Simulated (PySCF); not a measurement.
**FCI/STO-3G run of CN− (cyanide)**

What is the energy change on altering one bond length of CN− (cyanide) at FCI/STO-3G? The job is set up through a Python script.

Program for the calculation: PySCF 2.14.0.

23 further runs of the same task are left out: 13 that didn't finish, 10 set aside as unsound or not needed.

### 1 The system as given

The species is CN− (2 atoms), meant as a singlet with charge -1. SMILES: `[C-]#N`. The shape is that of a PBE0-D4/def2-TZVPD optimisation.

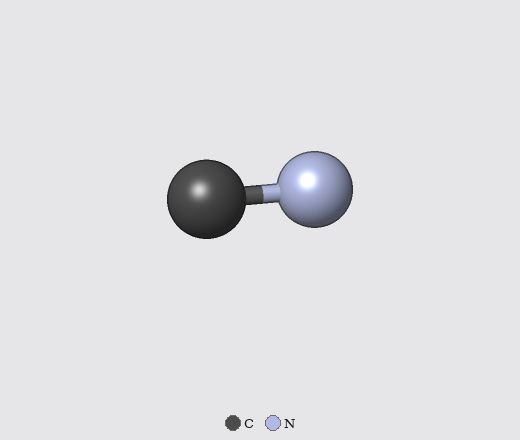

Viewed from a chosen angle; carbon dark grey, nitrogen light blue.

### 2 A single-point energy at FCI/STO-3G

input.py

```python
from pyscf import gto, mcscf
from pyscf import fci

system = gto.M(
    atom='''
C      0.499700    -0.161700     0.257300
N     -0.499700     0.161700    -0.257300
''',
    verbose=3,
    charge=-1,
    max_memory=1860,
    basis='sto-3g',
)

mf = system.RHF()
mf.conv_tol = 1e-10
mf.kernel()
if not mf.converged:
    mf = mf.newton().run(mf.mo_coeff, mf.mo_occ)

cas = mcscf.CASCI(mf, mf.mo_coeff.shape[-1] - 2, (system.nelec[0] - 2, system.nelec[1] - 2))  # full CI above the frozen core
cas.fcisolver = fci.direct_spin0.FCI(system)  # even spin states alone
cas.kernel()
print('<S^2> = %.4f' % cas.fcisolver.spin_square(cas.ci, cas.ncas, cas.nelecas)[0])
energy = cas.e_tot
print('E(%s) = %.9f' % ('FCI', energy))
```

Launch:

```console
$ OMP_NUM_THREADS=1 python input.py
```

The log of the run:

```text
converged SCF energy = -90.9375133699833
CASCI E = -91.0789996454105  E(CI) = -23.9100932532393  S^2 = 0.0000000
<S^2> = 0.0000
E(FCI) = -91.078999645
```

Wall time 0.83 s (1 thread of Arm Neoverse V1, shared host); peak memory 0.12 GiB.

### 3 The distorted shape at the same level

job.py

```python
from pyscf import gto, scf, mcscf
from pyscf import fci

mol = gto.Mole()
mol.atom = '''
C        1.299252      -0.420430       0.668997
N       -0.499700       0.161700      -0.257300
'''
mol.verbose = 3
mol.max_memory = 1860
mol.charge = -1
mol.basis = 'sto-3g'
mol.build()

hf = scf.RHF(mol)
hf.conv_tol = 1e-10
hf.kernel()
if not hf.converged:
    hf = hf.newton().run(hf.mo_coeff, hf.mo_occ)

cas = mcscf.CASCI(hf, hf.mo_coeff.shape[-1] - 2, (mol.nelec[0] - 2, mol.nelec[1] - 2))  # full CI above the frozen core
cas.fcisolver = fci.direct_spin0.FCI(mol)  # even spin states alone
cas.kernel()
print('<S^2> = %.4f' % cas.fcisolver.spin_square(cas.ci, cas.ncas, cas.nelecas)[0])
e_final = cas.e_tot
print('E = %.10f Eh' % e_final)
```

Launch:

```console
$ OMP_NUM_THREADS=1 python job.py
```

The log of the run:

```text
converged SCF energy = -90.3823171063421
CASCI E = -90.7776491650006  E(CI) = -19.5903667921420  S^2 = 0.0000000
<S^2> = 0.0000
E = -90.7776491650 Eh
```

It took 0.85 s on 1 thread of Arm Neoverse V1, shared host; peak memory 0.12 GiB.

### 4 Summary of results

At FCI/STO-3G, 2 core orbitals frozen:

| quantity | value |
| --- | --- |
| first shape: total energy | -91.07900 Eh |
| first shape: HOMO energy (Hartree–Fock orbitals) | 1.23 eV |
| first shape: LUMO energy (Hartree–Fock orbitals) | 22.14 eV |
| first shape: HOMO–LUMO gap (to an unbound level, set by the basis) | 20.91 eV |
| first shape: correlation energy (2 core orbitals frozen) | -141.5 mEh |
| distorted shape: total energy | -90.77765 Eh |
| distorted shape: HOMO energy (Hartree–Fock orbitals) | 6.35 eV |
| distorted shape: LUMO energy (Hartree–Fock orbitals) | 15.43 eV |
| distorted shape: HOMO–LUMO gap (to an unbound level, set by the basis) | 9.08 eV |
| distorted shape: correlation energy (2 core orbitals frozen) | -395.3 mEh |
| energy change with the C1–N2 bond stretched from 1.170 to 2.105 Å | 8.200 eV |

With the C1–N2 bond stretched from 1.170 to 2.105 Å the energy rises by 8.20 eV (189 kcal/mol). The first shape isn't relaxed at this level, so the change isn't measured from a minimum. The minimal basis adds a large error of its own. The HOMO (first shape) lies at positive energy, 1.23 eV: the electron is unbound at this level or held by a compact basis; values depend on the basis. The HOMO (distorted shape) lies at positive energy, 6.35 eV: the electron is unbound at this level or held by a compact basis; values depend on the basis.
